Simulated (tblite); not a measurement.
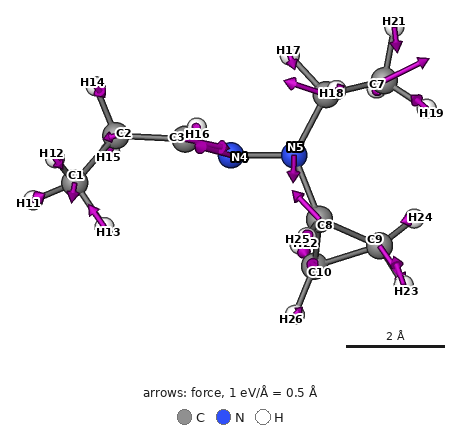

Starting geometry of C₈H₁₆N₂ with the computed forces as purple arrows. The picture is a ball-and-stick view, seen face on.

Theory: GFN2-xTB geometry optimisation, gas phase in tblite 0.8.0. 

Question: Is this structure relaxed? If not, where do the atoms go?

Answer: It isn't relaxed: the largest force vector, on an N atom, is 2.88 eV/Å. The final displacements have little in common with the starting forces (cosine between the two patterns 0.20). After 277 geometry steps the energy has fallen by 33.7 kcal/mol. The largest moves after the best rigid fit, 1.87 Å, are those of H atoms. Largest moves by element: H 1.87 Å, C 0.93 Å, N 0.86 Å. Some distances before and after: N–N 1.431 → 1.330 Å, C–H 1.140 → 1.080 Å, C–C 1.484 → 1.529 Å, C–N 1.312 → 1.266 Å. Bond angles that change, for instance: C–N–N 112.3° → 125.9°, C–N–C 126.7° → 116.3°, C–C–H 126.0° → 117.4°. Groups turn about N–N by about 80°, C–C by about 30°. The run took 2.8 s on 1 thread of Arm Neoverse V1, on a shared host.
